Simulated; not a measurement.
# Preparing AlN (P6_3mc) as a host crystal

Aim: the runs on the perfect crystal AlN (P6_3mc) that a defect calculation needs first.

Method: plane-wave PAW DFT, LDA; relaxation of the defect-free supercell from its symmetric sites, in the first sound run; inputs show where later runs differ.

## Step 1: The structure

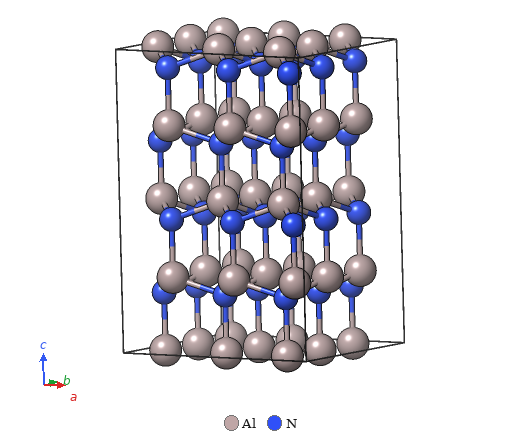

The cell as given, slightly off an axis (aluminium light grey, nitrogen blue). Some periodic images of atoms are drawn too.

The cell holds 72 atoms: 36 Al and 36 N. Its edges and angles: a = 9.266 Å, b = 9.266 Å, c = 9.887 Å, α = 90.0°, β = 90.0°, γ = 120.0°.

As a file:

```xyz
72
Lattice="9.2663 0.0000 0.0000 -4.6332 8.0249 0.0000 0.0000 0.0000 9.8865" Properties=species:S:1:pos:R:3 pbc="T T T"
Al    1.5444    0.8917    2.4568
Al    0.0000    1.7833    4.9285
N     0.0000    1.7833    1.8735
N     1.5444    0.8917    4.3451
Al    1.5444    0.8917    7.4001
Al    0.0000    1.7833    9.8718
N     0.0000    1.7833    6.8167
N     1.5444    0.8917    9.2884
Al    0.0000    3.5666    2.4568
Al   -1.5444    4.4583    4.9285
N    -1.5444    4.4583    1.8735
N     0.0000    3.5666    4.3451
Al    0.0000    3.5666    7.4001
Al   -1.5444    4.4583    9.8718
N    -1.5444    4.4583    6.8167
N     0.0000    3.5666    9.2884
Al   -1.5444    6.2416    2.4568
Al   -3.0888    7.1332    4.9285
N    -3.0888    7.1332    1.8735
N    -1.5444    6.2416    4.3451
Al   -1.5444    6.2416    7.4001
Al   -3.0888    7.1332    9.8718
N    -3.0888    7.1332    6.8167
N    -1.5444    6.2416    9.2884
Al    4.6332    0.8917    2.4568
Al    3.0888    1.7833    4.9285
N     3.0888    1.7833    1.8735
N     4.6332    0.8917    4.3451
Al    4.6332    0.8917    7.4001
Al    3.0888    1.7833    9.8718
N     3.0888    1.7833    6.8167
N     4.6332    0.8917    9.2884
Al    3.0888    3.5666    2.4568
Al    1.5444    4.4583    4.9285
N     1.5444    4.4583    1.8735
N     3.0888    3.5666    4.3451
Al    3.0888    3.5666    7.4001
Al    1.5444    4.4583    9.8718
N     1.5444    4.4583    6.8167
N     3.0888    3.5666    9.2884
Al    1.5444    6.2416    2.4568
Al    0.0000    7.1332    4.9285
N     0.0000    7.1332    1.8735
N     1.5444    6.2416    4.3451
Al    1.5444    6.2416    7.4001
Al    0.0000    7.1332    9.8718
N     0.0000    7.1332    6.8167
N     1.5444    6.2416    9.2884
Al    7.7219    0.8917    2.4568
Al    6.1775    1.7833    4.9285
N     6.1775    1.7833    1.8735
N     7.7219    0.8917    4.3451
Al    7.7219    0.8917    7.4001
Al    6.1775    1.7833    9.8718
N     6.1775    1.7833    6.8167
N     7.7219    0.8917    9.2884
Al    6.1775    3.5666    2.4568
Al    4.6332    4.4583    4.9285
N     4.6332    4.4583    1.8735
N     6.1775    3.5666    4.3451
Al    6.1775    3.5666    7.4001
Al    4.6332    4.4583    9.8718
N     4.6332    4.4583    6.8167
N     6.1775    3.5666    9.2884
Al    4.6332    6.2416    2.4568
Al    3.0888    7.1332    4.9285
N     3.0888    7.1332    1.8735
N     4.6332    6.2416    4.3451
Al    4.6332    6.2416    7.4001
Al    3.0888    7.1332    9.8718
N     3.0888    7.1332    6.8167
N     4.6332    6.2416    9.2884
```

## Step 2: Defect free supercell relaxed from its symmetric sites

This cell, the one that will hold the defects, is built from the relaxed host. Its coarser k-points can move the atoms a little, so it is relaxed from the symmetric sites, as the reference for the test of stability.

Contents of pristine.symmetric/input.yaml:

```yaml
crystal:
  lattice:
    - [9.2663134226, 0.0, 0.0]
    - [-4.6331567113, 8.0248628234, 0.0]
    - [0.0, 0.0, 9.8865429035]
  atoms:
    - { symbol: Al, position: [0.2222222222, 0.1111111111, 0.2485037748] }
    - { symbol: Al, position: [0.1111111111, 0.2222222222, 0.4985037748] }
    - { symbol: "N", position: [0.1111111111, 0.2222222222, 0.1894962252] }
    - { symbol: "N", position: [0.2222222222, 0.1111111111, 0.4394962252] }
    - { symbol: Al, position: [0.2222222222, 0.1111111111, 0.7485037748] }
    - { symbol: Al, position: [0.1111111111, 0.2222222222, 0.9985037748] }
    - { symbol: "N", position: [0.1111111111, 0.2222222222, 0.6894962252] }
    - { symbol: "N", position: [0.2222222222, 0.1111111111, 0.9394962252] }
    - { symbol: Al, position: [0.2222222222, 0.4444444444, 0.2485037748] }
    - { symbol: Al, position: [0.1111111111, 0.5555555556, 0.4985037748] }
    - { symbol: "N", position: [0.1111111111, 0.5555555556, 0.1894962252] }
    - { symbol: "N", position: [0.2222222222, 0.4444444444, 0.4394962252] }
    - { symbol: Al, position: [0.2222222222, 0.4444444444, 0.7485037748] }
    - { symbol: Al, position: [0.1111111111, 0.5555555556, 0.9985037748] }
    - { symbol: "N", position: [0.1111111111, 0.5555555556, 0.6894962252] }
    - { symbol: "N", position: [0.2222222222, 0.4444444444, 0.9394962252] }
    - { symbol: Al, position: [0.2222222222, 0.7777777778, 0.2485037748] }
    - { symbol: Al, position: [0.1111111111, 0.8888888889, 0.4985037748] }
    - { symbol: "N", position: [0.1111111111, 0.8888888889, 0.1894962252] }
    - { symbol: "N", position: [0.2222222222, 0.7777777778, 0.4394962252] }
    - { symbol: Al, position: [0.2222222222, 0.7777777778, 0.7485037748] }
    - { symbol: Al, position: [0.1111111111, 0.8888888889, 0.9985037748] }
    - { symbol: "N", position: [0.1111111111, 0.8888888889, 0.6894962252] }
    - { symbol: "N", position: [0.2222222222, 0.7777777778, 0.9394962252] }
    - { symbol: Al, position: [0.5555555556, 0.1111111111, 0.2485037748] }
    - { symbol: Al, position: [0.4444444444, 0.2222222222, 0.4985037748] }
    - { symbol: "N", position: [0.4444444444, 0.2222222222, 0.1894962252] }
    - { symbol: "N", position: [0.5555555556, 0.1111111111, 0.4394962252] }
    - { symbol: Al, position: [0.5555555556, 0.1111111111, 0.7485037748] }
    - { symbol: Al, position: [0.4444444444, 0.2222222222, 0.9985037748] }
    - { symbol: "N", position: [0.4444444444, 0.2222222222, 0.6894962252] }
    - { symbol: "N", position: [0.5555555556, 0.1111111111, 0.9394962252] }
    - { symbol: Al, position: [0.5555555556, 0.4444444444, 0.2485037748] }
    - { symbol: Al, position: [0.4444444444, 0.5555555556, 0.4985037748] }
    - { symbol: "N", position: [0.4444444444, 0.5555555556, 0.1894962252] }
    - { symbol: "N", position: [0.5555555556, 0.4444444444, 0.4394962252] }
    - { symbol: Al, position: [0.5555555556, 0.4444444444, 0.7485037748] }
    - { symbol: Al, position: [0.4444444444, 0.5555555556, 0.9985037748] }
    - { symbol: "N", position: [0.4444444444, 0.5555555556, 0.6894962252] }
    - { symbol: "N", position: [0.5555555556, 0.4444444444, 0.9394962252] }
    - { symbol: Al, position: [0.5555555556, 0.7777777778, 0.2485037748] }
    - { symbol: Al, position: [0.4444444444, 0.8888888889, 0.4985037748] }
    - { symbol: "N", position: [0.4444444444, 0.8888888889, 0.1894962252] }
    - { symbol: "N", position: [0.5555555556, 0.7777777778, 0.4394962252] }
    - { symbol: Al, position: [0.5555555556, 0.7777777778, 0.7485037748] }
    - { symbol: Al, position: [0.4444444444, 0.8888888889, 0.9985037748] }
    - { symbol: "N", position: [0.4444444444, 0.8888888889, 0.6894962252] }
    - { symbol: "N", position: [0.5555555556, 0.7777777778, 0.9394962252] }
    - { symbol: Al, position: [0.8888888889, 0.1111111111, 0.2485037748] }
    - { symbol: Al, position: [0.7777777778, 0.2222222222, 0.4985037748] }
    - { symbol: "N", position: [0.7777777778, 0.2222222222, 0.1894962252] }
    - { symbol: "N", position: [0.8888888889, 0.1111111111, 0.4394962252] }
    - { symbol: Al, position: [0.8888888889, 0.1111111111, 0.7485037748] }
    - { symbol: Al, position: [0.7777777778, 0.2222222222, 0.9985037748] }
    - { symbol: "N", position: [0.7777777778, 0.2222222222, 0.6894962252] }
    - { symbol: "N", position: [0.8888888889, 0.1111111111, 0.9394962252] }
    - { symbol: Al, position: [0.8888888889, 0.4444444444, 0.2485037748] }
    - { symbol: Al, position: [0.7777777778, 0.5555555556, 0.4985037748] }
    - { symbol: "N", position: [0.7777777778, 0.5555555556, 0.1894962252] }
    - { symbol: "N", position: [0.8888888889, 0.4444444444, 0.4394962252] }
    - { symbol: Al, position: [0.8888888889, 0.4444444444, 0.7485037748] }
    - { symbol: Al, position: [0.7777777778, 0.5555555556, 0.9985037748] }
    - { symbol: "N", position: [0.7777777778, 0.5555555556, 0.6894962252] }
    - { symbol: "N", position: [0.8888888889, 0.4444444444, 0.9394962252] }
    - { symbol: Al, position: [0.8888888889, 0.7777777778, 0.2485037748] }
    - { symbol: Al, position: [0.7777777778, 0.8888888889, 0.4985037748] }
    - { symbol: "N", position: [0.7777777778, 0.8888888889, 0.1894962252] }
    - { symbol: "N", position: [0.8888888889, 0.7777777778, 0.4394962252] }
    - { symbol: Al, position: [0.8888888889, 0.7777777778, 0.7485037748] }
    - { symbol: Al, position: [0.7777777778, 0.8888888889, 0.9985037748] }
    - { symbol: "N", position: [0.7777777778, 0.8888888889, 0.6894962252] }
    - { symbol: "N", position: [0.8888888889, 0.7777777778, 0.9394962252] }
basis:
  ecutwfc: 420
  xc_grid: 2
hamiltonian:
  xc: lda
kpoints:
  mp_grid: { grid: [1, 1, 1] }
scf:
  occupations: { method: fermi_dirac, width: 0.01 }
  max_iter: 80
output:
  forces: true
relax:
  f_tol: 0.01
  max_steps: 60
  escape_saddle: false
checkpoint:
  write: "../pristine.symmetric.run"
  compress: false
  write_wavefunctions: false
  write_every: 100000
```

On the command line:

```console
$ dft run input.yaml --threads 4 --pin off --max-ram 7536MiB --backend cpu --events-out ev --progress --plain --runs-dir out
```

Numbers of over 12 decimals in the logs are rounded to 6 here.

The log of the run:

```text
[... repeated set-up lines and file paths are left out, and long positions are rounded to six places ...]
Engine: dft, x86_64-unknown-linux-gnu
Pseudopotentials: kind: paw
Pseudopotential: Al, paw, valence charge 3, recommended cutoff 420 eV (normal), Al.paw
Pseudopotential: N, paw, valence charge 5, recommended cutoff 420 eV (normal), N.paw
Functional definition: SPW92
  exchange = slater_x
  correlation = pw_c
Crystal: 72 atoms, lattice volume = 735.172 Å³
Basis set: ecut = 420 eV, 14445 PW (Γ), exchange–correlation on 128×128×144 points (8 copies of the dense FFT grid, shifted against one another)
Bands: 216, of which v1, the nominal top of the filled ones, is band 144 counted from 1 (143 counted from 0)
Symmetry: 216 space group operations
Space group: P63mc (ITA 186), of the structure as read, at distance tolerance 9.0e-5 Å
k-points: 1
Non-local potential: Al, projectors of the file, l = 0: 2, l = 1: 2, l = 2: 1
Non-local potential: N, projectors of the file, l = 0: 2, l = 1: 2, l = 2: 1
PAW form: soft (Blöchl's): semilocal exchange-correlation on the pseudo side does not see the compensation charge
PAW frozen core: Al, regenerated for the run's functional, and the local potential with it (the file was generated under x = pbe(κ = 0.804, μ = 0.219515), c = pbe(β = 0.066725))
PAW frozen core: N, regenerated for the run's functional, and the local potential with it (the file was generated under x = pbe(κ = 0.804, μ = 0.219515), c = pbe(β = 0.066725))
PAW one-centre angular grid: Al, 110 points (default); XC on 64 Gauss nodes
PAW one-centre angular grid: N, 110 points (default); XC on 64 Gauss nodes
Initial density: superposition of atomic densities (neutral atoms: chi_scale 0, normalization atom), corrected by the library's trained network
Initial wavefunctions: pseudopotential atomic-orbital guess
Functional: x = slater, c = lda
SCF iter   1: F=—  HF=-32031.585507 eV  |F-HF|=—  |Δ(HF+E_count)|=         —  Δρ=6.50e-3  dr2=2.98e-1  ethr=1.77e-3  ⟨swp⟩=6.0  Hψ=879  notcnv=0  defer=47
preconditioner: auto → Resta (q_TF=auto, 2.334 Å⁻¹)  ε∞=4.2  [insulator: Δε(μ)=4.339 eV  Ē_g=13.037 eV  σ=0.010 eV  W_gap=1.00  n_scr=144 (ndim 8)  ℏωp=23.2 eV  f_vac=0.000  D(μ)=0.00/eV (n_scr^D=0)  ε∞_Penn≈4.2]
SCF iter   2: F=—  HF=-32031.488025 eV  |F-HF|=—  |Δ(HF+E_count)|=   9.75e-2  Δρ=2.67e-3  dr2=2.68e-2  ethr=1.04e-4  ⟨swp⟩=2.0  Hψ=322  notcnv=0  defer=68
SCF iter   3: F=—  HF=-32031.478110 eV  |F-HF|=—  |Δ(HF+E_count)|=   9.92e-3  Δρ=9.39e-4  dr2=4.13e-3  ethr=9.31e-6  ⟨swp⟩=2.0  Hψ=152  notcnv=0  defer=68
SCF iter   4: F=—  HF=-32031.476409 eV  |F-HF|=—  |Δ(HF+E_count)|=   1.70e-3  Δρ=1.03e-4  dr2=5.35e-5  ethr=1.43e-6  ⟨swp⟩=3.0  Hψ=344  notcnv=0  defer=68
SCF iter   5: F=—  HF=-32031.477104 eV  |F-HF|=—  |Δ(HF+E_count)|=   6.95e-4  Δρ=1.83e-5  dr2=2.17e-6  ethr=8.68e-10  ⟨swp⟩=3.0  Hψ=732  notcnv=0
SCF iter   6: F=-32031.477103 eV  HF=-32031.477103 eV  |F-HF|=2.99e-8  |Δ(HF+E_count)|=   7.48e-7  Δρ=2.29e-6  dr2=4.48e-8  ethr=7.54e-10  ⟨swp⟩=2.0  Hψ=512  notcnv=0
SCF 1 converged in 6 iterations: F = -32031.477103 eV  dr2 = 4.48e-8
  greatest PAW one-centre occupation: 0.779 electrons in one spin orbital (limit 2), on the N atom at site 71 (counted from 0), in its partial waves of l = 0
relax step   1: F+E_penalty+E_count = -32031.47710289 eV  Δ(F+E_penalty+E_count) = +0.000e0 eV  max|allowed force component| = 7.504e-2 eV/Å  Δτ_max = 0.0000 Å  (6 SCF iters, dr2 threshold 2.50e-6 eV, accepted)
[...]
relax step   2: F+E_penalty+E_count = -32031.48057847 eV  Δ(F+E_penalty+E_count) = -3.476e-3 eV  max|allowed force component| = 5.586e-2 eV/Å  Δτ_max = 0.0007 Å  (4 SCF iters, dr2 threshold 3.52e-7 eV, accepted)
relax step   3: F+E_penalty+E_count = -32031.48494965 eV  Δ(F+E_penalty+E_count) = -4.371e-3 eV  max|allowed force component| = 8.156e-4 eV/Å  Δτ_max = 0.0022 Å  (5 SCF iters, dr2 threshold 1.95e-7 eV, accepted)
[...]
relax step   4: F+E_penalty+E_count = -32031.48494965 eV  Δ(F+E_penalty+E_count) = -4.446e-9 eV  max|allowed force component| = 8.074e-4 eV/Å  Δτ_max = 0.0000 Å  (2 SCF iters, accepted)
SCF converged after 2 iterations
Free energy (F): -32031.484950 eV
Harris-Foulkes:  -32031.484950 eV  (|F-HF|=5.35e-10)
Internal energy: -32031.484950 eV  (E = F + TS)
E sigma→0 (E₀):  -32031.484950 eV
Fermi energy:    9.360937 eV
--- Per-component energies (eV) ---
  E_band       = 546.632318
  E_kinetic    = 5766.304112
  E_local      = -8032.912890  (includes V_loc(G=0)·N_el)
  E_nonlocal   = 2070.499124
  E_hartree    = 2760.511559
  E_xc         = -3630.548630
  E_vxc        = -3884.822545  (∫ρ·V_xc dr)
  E_paw        = -20237.395493  (= ΣΔE_a)
  E_vpaw       = -893.462343  (= ΣTr[D̂ρ^β])
  E_aug_tail   = 0.003301  (compensation charges beyond the density's cutoff)
  E_ewald      = -10732.833414
  E_core_change = 4.887381  (= ΣΔE_core)
  E_smearing   = -0.000000  (= −TS)
  E_closure    = 0.000000  (closes the sum)
  Σ components = -32031.484950   (vs F -32031.484950, Δ=0.00e0)
--- Forces (eV/Å), atoms counted from 1 ---
  atom   1  Al     0.00000000    -0.00000000    -0.00080111
  atom   2  Al    -0.00000000     0.00000000    -0.00080111
  atom   3  N      0.00000000    -0.00000000     0.00081360
  atom   4  N      0.00000000     0.00000000     0.00081360
  atom   5  Al     0.00000000    -0.00000000    -0.00080111
  atom   6  Al    -0.00000000     0.00000000    -0.00080111
  atom   7  N      0.00000000     0.00000000     0.00081360
  atom   8  N      0.00000000     0.00000000     0.00081360
  atom   9  Al     0.00000000    -0.00000000    -0.00080111
  atom  10  Al    -0.00000000     0.00000000    -0.00080111
  atom  11  N      0.00000000    -0.00000000     0.00081360
  atom  12  N      0.00000000     0.00000000     0.00081360
  atom  13  Al     0.00000000    -0.00000000    -0.00080111
  atom  14  Al    -0.00000000     0.00000000    -0.00080111
  atom  15  N      0.00000000    -0.00000000     0.00081360
  atom  16  N      0.00000000     0.00000000     0.00081360
  atom  17  Al     0.00000000    -0.00000000    -0.00080111
  atom  18  Al     0.00000000     0.00000000    -0.00080111
  atom  19  N      0.00000000    -0.00000000     0.00081360
  atom  20  N      0.00000000     0.00000000     0.00081360
  atom  21  Al     0.00000000    -0.00000000    -0.00080111
  atom  22  Al     0.00000000     0.00000000    -0.00080111
  atom  23  N     -0.00000000    -0.00000000     0.00081360
  atom  24  N      0.00000000     0.00000000     0.00081360
[...]
atom  65  Al     0.00000000    -0.00000000    -0.00080111
  atom  66  Al    -0.00000000     0.00000000    -0.00080111
  atom  67  N      0.00000000    -0.00000000     0.00081360
  atom  68  N      0.00000000     0.00000000     0.00081360
  atom  69  Al     0.00000000    -0.00000000    -0.00080111
  atom  70  Al    -0.00000000     0.00000000    -0.00080111
  atom  71  N     -0.00000000    -0.00000000     0.00081360
  atom  72  N      0.00000000    -0.00000000     0.00081360
  max |Σ_I F_I| component: 4.50e-4 eV/Å
--- Relaxed structure (4 steps of the walk, 4 accepted, 0 SCFs on fresh bases) ---
  F+E_penalty+E_count = -32031.48494965 eV   max|allowed force component| = 8.074e-4 eV/Å
  atoms:
    - { symbol: Al, position: [0.222222, 0.111111, 0.248212] }
    - { symbol: Al, position: [0.111111, 0.222222, 0.498212] }
    - { symbol: N, position: [0.111111, 0.222222, 0.189788] }
    - { symbol: N, position: [0.222222, 0.111111, 0.439788] }
    - { symbol: Al, position: [0.222222, 0.111111, 0.748212] }
    - { symbol: Al, position: [0.111111, 0.222222, 0.998212] }
    - { symbol: N, position: [0.111111, 0.222222, 0.689788] }
    - { symbol: N, position: [0.222222, 0.111111, 0.939788] }
    - { symbol: Al, position: [0.222222, 0.444444, 0.248212] }
    - { symbol: Al, position: [0.111111, 0.555556, 0.498212] }
    - { symbol: N, position: [0.111111, 0.555556, 0.189788] }
    - { symbol: N, position: [0.222222, 0.444444, 0.439788] }
    - { symbol: Al, position: [0.222222, 0.444444, 0.748212] }
    - { symbol: Al, position: [0.111111, 0.555556, 0.998212] }
    - { symbol: N, position: [0.111111, 0.555556, 0.689788] }
    - { symbol: N, position: [0.222222, 0.444444, 0.939788] }
    - { symbol: Al, position: [0.222222, 0.777778, 0.248212] }
    - { symbol: Al, position: [0.111111, 0.888889, 0.498212] }
    - { symbol: N, position: [0.111111, 0.888889, 0.189788] }
    - { symbol: N, position: [0.222222, 0.777778, 0.439788] }
    - { symbol: Al, position: [0.222222, 0.777778, 0.748212] }
    - { symbol: Al, position: [0.111111, 0.888889, 0.998212] }
    - { symbol: N, position: [0.111111, 0.888889, 0.689788] }
    - { symbol: N, position: [0.222222, 0.777778, 0.939788] }
    - { symbol: Al, position: [0.555556, 0.111111, 0.248212] }
    - { symbol: Al, position: [0.444444, 0.222222, 0.498212] }
    - { symbol: N, position: [0.444444, 0.222222, 0.189788] }
    - { symbol: N, position: [0.555556, 0.111111, 0.439788] }
    - { symbol: Al, position: [0.555556, 0.111111, 0.748212] }
    - { symbol: Al, position: [0.444444, 0.222222, 0.998212] }
    - { symbol: N, position: [0.444444, 0.222222, 0.689788] }
    - { symbol: N, position: [0.555556, 0.111111, 0.939788] }
    - { symbol: Al, position: [0.555556, 0.444444, 0.248212] }
    - { symbol: Al, position: [0.444444, 0.555556, 0.498212] }
    - { symbol: N, position: [0.444444, 0.555556, 0.189788] }
    - { symbol: N, position: [0.555556, 0.444444, 0.439788] }
    - { symbol: Al, position: [0.555556, 0.444444, 0.748212] }
    - { symbol: Al, position: [0.444444, 0.555556, 0.998212] }
    - { symbol: N, position: [0.444444, 0.555556, 0.689788] }
    - { symbol: N, position: [0.555556, 0.444444, 0.939788] }
    - { symbol: Al, position: [0.555556, 0.777778, 0.248212] }
    - { symbol: Al, position: [0.444444, 0.888889, 0.498212] }
    - { symbol: N, position: [0.444444, 0.888889, 0.189788] }
    - { symbol: N, position: [0.555556, 0.777778, 0.439788] }
    - { symbol: Al, position: [0.555556, 0.777778, 0.748212] }
    - { symbol: Al, position: [0.444444, 0.888889, 0.998212] }
    - { symbol: N, position: [0.444444, 0.888889, 0.689788] }
    - { symbol: N, position: [0.555556, 0.777778, 0.939788] }
[...]
- { symbol: Al, position: [0.888889, 0.444444, 0.248212] }
    - { symbol: Al, position: [0.777778, 0.555556, 0.498212] }
    - { symbol: N, position: [0.777778, 0.555556, 0.189788] }
    - { symbol: N, position: [0.888889, 0.444444, 0.439788] }
    - { symbol: Al, position: [0.888889, 0.444444, 0.748212] }
    - { symbol: Al, position: [0.777778, 0.555556, 0.998212] }
    - { symbol: N, position: [0.777778, 0.555556, 0.689788] }
    - { symbol: N, position: [0.888889, 0.444444, 0.939788] }
    - { symbol: Al, position: [0.888889, 0.777778, 0.248212] }
    - { symbol: Al, position: [0.777778, 0.888889, 0.498212] }
    - { symbol: N, position: [0.777778, 0.888889, 0.189788] }
    - { symbol: N, position: [0.888889, 0.777778, 0.439788] }
    - { symbol: Al, position: [0.888889, 0.777778, 0.748212] }
    - { symbol: Al, position: [0.777778, 0.888889, 0.998212] }
    - { symbol: N, position: [0.777778, 0.888889, 0.689788] }
    - { symbol: N, position: [0.888889, 0.777778, 0.939788] }
```

Run time: 2.6 s. Hardware: 4 threads of AMD EPYC 9R45, shared host; peak memory 0.79 GiB; 8.9 s of CPU time.

No atom moved by 0.005 Å in the relaxation.

[end of part 1 of 2]

[Logs are printed without paths, hosts, clocks, repeated set-up lines and the standing remarks that a program may print on its own settings, such as how far it seeks lower states.]

[Hosts, paths, dates, database ids (printed as entryN), source tags and the programs' standing remarks are cut or masked in the printed files.]

[Runs of the host that timed out are not shown.]

[For some hosts the program warned that the k-mesh of the response run may be too coarse for force constants and the static dielectric constant; such warnings are not always shown.]
